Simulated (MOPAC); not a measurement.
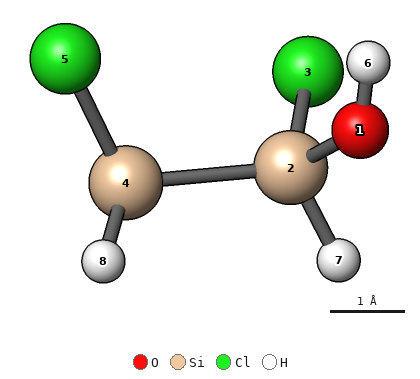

**Figure 1.** The structure as given in the input (ball-and-stick view, seen at a tilt; atoms are numbered from 1 in the order of the input). Bond lengths as drawn: Cl–Si 2.04 Å, H–O 0.95 Å, H–Si 1.45 to 1.47 Å, O–Si 1.63 Å and Si–Si 2.30 Å.

Run report: Si2H3Cl2O, excited-state calculation

System: Si2H3Cl2O, multiplicity 2, SMILES O[SiH](Cl)[SiH]Cl.
Method: PM3, ROHF, in an applied electric field, COSMO solvent acetone (MOPAC 23.2.5).

The geometry comes from this level: GFN2-xTB.

Input (cl2h3osi2.mop)
```
PM3 EPS=20.5 RHF MECI FIELD=(0,0,1.0) DOUBLET 1SCF CIS C.I.=(9,1) AUX(PRECISION=6) T=10M THREADS=1
Cl2H3OSi2

O      0.210430     1.112800     1.303560
Si     0.820480     0.115130     0.173770
Cl     1.743380     1.253630    -1.241920
Si    -0.730150    -1.269420    -0.809020
Cl    -2.353480    -0.295890    -1.575380
H     -0.223590     1.942380     1.118790
H      1.839780    -0.580310     0.942030
H     -1.306840    -2.278310     0.088160
```

Machine: 1 thread of Intel Xeon (Granite Rapids), 64 GiB of memory available, shared host.

Command:
```bash
mopac cl2h3osi2.mop
```

Output
```
MOPAC v23.2.5
PM3 CALCULATION RESULTS

 *  PM3        - The PM3 Hamiltonian to be used
 *  CIS        - C.I. USES 1 ELECTRON EXCITATIONS ONLY
 *  DOUBLET    - SPIN STATE DEFINED AS A DOUBLET
 *  FIELD      - AN EXTERNAL ELECTRIC FIELD IS TO BE USED
 *  RHF        - RESTRICTED HARTREE-FOCK CALCULATION
 *  C.I.=(N,M) - 1 DOUBLY FILLED LEVELS USED IN A C.I. INVOLVING 9 M.O.'S
 *  EPS=20.5   - USE COSMO IMPLICIT SOLVATION MODEL
 *  1SCF       - DO 1 SCF AND THEN STOP
 *  THREADS=1  - MULTI-THREADING NOT USED
 *  AUX        - OUTPUT AUXILIARY INFORMATION
 *  MECI       - M.E.C.I. WORKING TO BE PRINTED
PM3 EPS=20.5 RHF MECI FIELD=(0,0,1.0) DOUBLET 1SCF CIS C.I.=(9,1) AUX(PRECISION=6) T=10M THREADS=1
 Cl2H3OSi2

   ATOM   CHEMICAL          X               Y               Z
  NUMBER   SYMBOL      (ANGSTROMS)     (ANGSTROMS)     (ANGSTROMS)

     1       O          0.21043000  *   1.11280000  *   1.30356000  *
     2      Si          0.82048000  *   0.11513000  *   0.17377000  *
     3      Cl          1.74338000  *   1.25363000  *  -1.24192000  *
     4      Si         -0.73015000  *  -1.26942000  *  -0.80902000  *
     5      Cl         -2.35348000  *  -0.29589000  *  -1.57538000  *
     6       H         -0.22359000  *   1.94238000  *   1.11879000  *
     7       H          1.83978000  *  -0.58031000  *   0.94203000  *
     8       H         -1.30684000  *  -2.27831000  *   0.08816000  *

          CARTESIAN COORDINATES

    NO.       ATOM           X           Y           Z

     1         O          0.2104      1.1128      1.3036
     2        Si          0.8205      0.1151      0.1738
     3        Cl          1.7434      1.2536     -1.2419
     4        Si         -0.7302     -1.2694     -0.8090
     5        Cl         -2.3535     -0.2959     -1.5754
     6         H         -0.2236      1.9424      1.1188
     7         H          1.8398     -0.5803      0.9420
     8         H         -1.3068     -2.2783      0.0882

           Empirical Formula: H3 O Si2 Cl2  =     8 atoms

      MOLECULAR POINT GROUP   :   C1

 DOUBLET STATE CALCULATION

      THERE ARE   15 DOUBLY FILLED LEVELS

      RHF CALCULATION, NO. OF DOUBLY OCCUPIED LEVELS = 15

                       NO. OF SINGLY OCCUPIED LEVELS =    1

          THE ELECTRIC FIELD IS   0.00000   0.00000   1.00000 VOLTS/ANGSTROM

 -------------------------------------------------------------------------------
 PM3 EPS=20.5 RHF MECI FIELD=(0,0,1.0) DOUBLET 1SCF CIS C.I.=(9,1) AUX(PRECISION=6) T=10M THREADS=1
 Cl2H3OSi2

     1SCF WAS SPECIFIED, SO BFGS WAS NOT USED
     SCF FIELD WAS ACHIEVED

                              PM3 CALCULATION

          FINAL HEAT OF FORMATION =       -118.34293 KCAL/MOL =    -495.14681 KJ/MOL
          VAN DER WAALS AREA      =        153.31 SQUARE ANGSTROMS

          DIELECTRIC ENERGY       =         -0.31303 EV
          COSMO AREA              =        153.31 SQUARE ANGSTROMS
          COSMO VOLUME            =        153.62 CUBIC ANGSTROMS

          IONIZATION POTENTIAL    =          6.317491 EV          STATE:   1 DOUBLET A
          HOMO (SOMO) LUMO (EV)   =       -8.277 ( -3.884) -0.790
          NO. OF FILLED LEVELS    =         15
          AND NO. OF OPEN LEVELS  =          1
          MOLECULAR WEIGHT        =        146.1001         POINT GROUP:  C1

          MOLECULAR DIMENSIONS (Angstroms)

            Atom       Atom       Distance
            H     7   Cl     5     4.89915
            H     8   Cl     3     4.53668
            H     6   Si     4     3.08142

          SCF CALCULATIONS        =          2

          WALL-CLOCK TIME         =      0.016 SECONDS
          COMPUTATION TIME        =      0.010 SECONDS

   ATOM   CHEMICAL          X               Y               Z
  NUMBER   SYMBOL      (ANGSTROMS)     (ANGSTROMS)     (ANGSTROMS)

     1       O          0.21043000  *   1.11280000  *   1.30356000  *
     2      Si          0.82048000  *   0.11513000  *   0.17377000  *
     3      Cl          1.74338000  *   1.25363000  *  -1.24192000  *
     4      Si         -0.73015000  *  -1.26942000  *  -0.80902000  *
     5      Cl         -2.35348000  *  -0.29589000  *  -1.57538000  *
     6       H         -0.22359000  *   1.94238000  *   1.11879000  *
     7       H          1.83978000  *  -0.58031000  *   0.94203000  *
     8       H         -1.30684000  *  -2.27831000  *   0.08816000  *

                             CARTESIAN COORDINATES

   1    O        0.210430000     1.112800000     1.303560000
   2   Si        0.820480000     0.115130000     0.173770000
   3   Cl        1.743380000     1.253630000    -1.241920000
   4   Si       -0.730150000    -1.269420000    -0.809020000
   5   Cl       -2.353480000    -0.295890000    -1.575380000
   6    H       -0.223590000     1.942380000     1.118790000
   7    H        1.839780000    -0.580310000     0.942030000
   8    H       -1.306840000    -2.278310000     0.088160000

           Empirical Formula: H3 O Si2 Cl2  =     8 atoms

      MOLECULAR POINT GROUP   :   C1

                  EIGENVALUES
 -53.83703 -53.76557 -36.97643 -18.26968 -14.98217 -14.58308 -14.01221 -13.06818
 -11.73796 -10.75211 -10.43407  -9.81828  -9.60781  -9.51064  -8.27683  -3.88356
  -0.78959   0.78942   0.93760   1.33612   1.81210   2.43966   4.77083

              NET ATOMIC CHARGES AND DIPOLE CONTRIBUTIONS

  ATOM NO.   TYPE          CHARGE      No. of ELECS.   s-Pop       p-Pop
    1          O          -0.637765        6.6378     1.74608     4.89168
    2         Si           0.599204        3.4008     1.05317     2.34763
    3         Cl          -0.185019        7.1850     1.97082     5.21420
    4         Si           0.573483        3.4265     1.30164     2.12488
    5         Cl          -0.148463        7.1485     1.96832     5.18015
    6          H           0.233661        0.7663     0.76634
    7          H          -0.210294        1.2103     1.21029
    8          H          -0.224808        1.2248     1.22481
 DIPOLE           X         Y         Z       TOTAL
 POINT-CHG.    -0.864    -2.251    -3.286     4.075
 HYBRID        -0.809     0.879     1.192     1.687
 SUM           -1.672    -1.372    -2.093     3.010

          ATOMIC ORBITAL ELECTRON POPULATIONS

     Atom    s        px        py        pz
    1  O   1.74608   1.79205   1.41269   1.68694
    2 Si   1.05317   0.86422   0.79000   0.69341
    3 Cl   1.97082   1.83440   1.71567   1.66413
    4 Si   1.30164   0.79935   0.68736   0.63818
    5 Cl   1.96832   1.56070   1.81369   1.80576
    6  H   0.76634
    7  H   1.21029
    8  H   1.22481

          MULTI-ELECTRON CONFIGURATION INTERACTION CALCULATION

          COMPONENT OF SPIN  =  0.5

           NO OF CONFIGURATIONS CONSIDERED = 23

 CONFIGURATIONS CONSIDERED IN C.I.
 M.O. NUMBER :        15  16  17  18  19  20  21  22  23
          ENERGY

              1        1   1   0   0   0   0   0   0   0
         -1.3464       1   0   0   0   0   0   0   0   0

              2        1   1   0   0   0   0   0   0   0
          1.2317       0   1   0   0   0   0   0   0   0

              3        1   1   0   0   0   0   0   0   0
          1.7449       0   0   1   0   0   0   0   0   0

              4        1   1   0   0   0   0   0   0   0
          3.2086       0   0   0   1   0   0   0   0   0

              5        1   1   0   0   0   0   0   0   0
          3.3501       0   0   0   0   1   0   0   0   0

              6        1   1   0   0   0   0   0   0   0
          3.9585       0   0   0   0   0   1   0   0   0

              7        1   1   0   0   0   0   0   0   0
          4.2640       0   0   0   0   0   0   1   0   0

              8        1   1   0   0   0   0   0   0   0
          5.0927       0   0   0   0   0   0   0   1   0

              9        1   1   0   0   0   0   0   0   0
          7.2869       0   0   0   0   0   0   0   0   1

             10        1   0   1   0   0   0   0   0   0
         -0.2959       1   0   0   0   0   0   0   0   0

             11        1   0   0   1   0   0   0   0   0
          1.7972       1   0   0   0   0   0   0   0   0

             12        1   0   0   0   1   0   0   0   0
          2.0597       1   0   0   0   0   0   0   0   0

             13        1   0   0   0   0   1   0   0   0
          2.2744       1   0   0   0   0   0   0   0   0

             14        1   0   0   0   0   0   1   0   0
          2.6490       1   0   0   0   0   0   0   0   0

             15        1   0   0   0   0   0   0   1   0
          2.9909       1   0   0   0   0   0   0   0   0

             16        1   0   0   0   0   0   0   0   1
          6.0530       1   0   0   0   0   0   0   0   0

             17        0   1   1   0   0   0   0   0   0
          1.4454       1   0   0   0   0   0   0   0   0

             18        0   1   0   1   0   0   0   0   0
          3.2250       1   0   0   0   0   0   0   0   0

             19        0   1   0   0   1   0   0   0   0
          3.3608       1   0   0   0   0   0   0   0   0

             20        0   1   0   0   0   1   0   0   0
          4.0087       1   0   0   0   0   0   0   0   0

             21        0   1   0   0   0   0   1   0   0
          4.1897       1   0   0   0   0   0   0   0   0

             22        0   1   0   0   0   0   0   1   0
          4.8709       1   0   0   0   0   0   0   0   0

             23        0   1   0   0   0   0   0   0   1
          7.5276       1   0   0   0   0   0   0   0   0

  STATE       ENERGY (EV)        Q.N.  SPIN   SYMMETRY              POLARIZATION
         ABSOLUTE     RELATIVE                                X           Y           Z

    1+   -1.387358    0.000000     1+  DOUBLET     A
    2    -0.359125    1.028234     2   DOUBLET     A         0.0702      0.0793      0.1125
    3     0.954117    2.341475     1   ???????     A         0.0577      0.0688      0.0320
    4     1.359633    2.746991     1   TRIPLET     A         0.1114      0.0298      0.0005
    5     1.529748    2.917106     3   DOUBLET     A         0.0861      0.0418      0.1579
    6     1.849560    3.236918     2   ???????     A         0.2460      0.0788      0.0474
    7     1.960311    3.347669     4   DOUBLET     A         0.0133      0.1802      0.1283
    8     2.098767    3.486125     5   DOUBLET     A         0.0360      0.0000      0.0160
    9     2.564863    3.952221     3   ???????     A         0.1023      0.0095      0.0202
   10     2.884123    4.271481     4   ???????     A         0.0131      0.0511      0.0088
   11     3.066415    4.453773     2   TRIPLET     A         0.0262      0.0363      0.0163
   12     3.289452    4.676810     5   ???????     A         0.0203      0.0004      0.0379
   13     3.264154    4.651512     3   TRIPLET     A         0.0012      0.0164      0.0002
   14     3.544485    4.931843     6   DOUBLET     A         0.0106      0.0029      0.0992
   15     3.675565    5.062923     6   ???????     A         0.0000      0.0133      0.0183
   16     4.093241    5.480599     7   ???????     A         0.0000      0.0148      0.0005
   17     4.219216    5.606574     7   DOUBLET     A         0.0107      0.2928      0.0085
   18     4.268612    5.655970     8   DOUBLET     A         0.0464      0.0517      0.0803
   19     4.550539    5.937897     8   ???????     A         0.0003      0.0015      0.0014
   20     5.124012    6.511370     9   DOUBLET     A         0.0022      0.0778      0.1421
   21     5.047978    6.435337    10   DOUBLET     A         0.0001      0.0076      0.0043
   22     6.485473    7.872831     4   TRIPLET     A         0.0010      0.0004      0.0005
   23     6.814339    8.201697     9   ???????     A         0.0008      0.0001      0.0000

           'RELATIVE ENERGY' Is relative to the lowest state calculated.
           This may or may not be the ground state.
           The "+" symbol indicates the root used.

 *                    *
 * JOB ENDED NORMALLY *
 *                    *

 TOTAL JOB TIME:             0.02 SECONDS

 == MOPAC DONE ==
```

Key numbers

| quantity | value |
| --- | --- |
| outcome | converged |
| heat of formation | −118.34 kcal/mol |
| basis functions | 23 |
| dipole moment | 3.01 D |
| peak memory | 0.07 GiB |

Remarks

MOPAC's energies along a path are heats of formation.
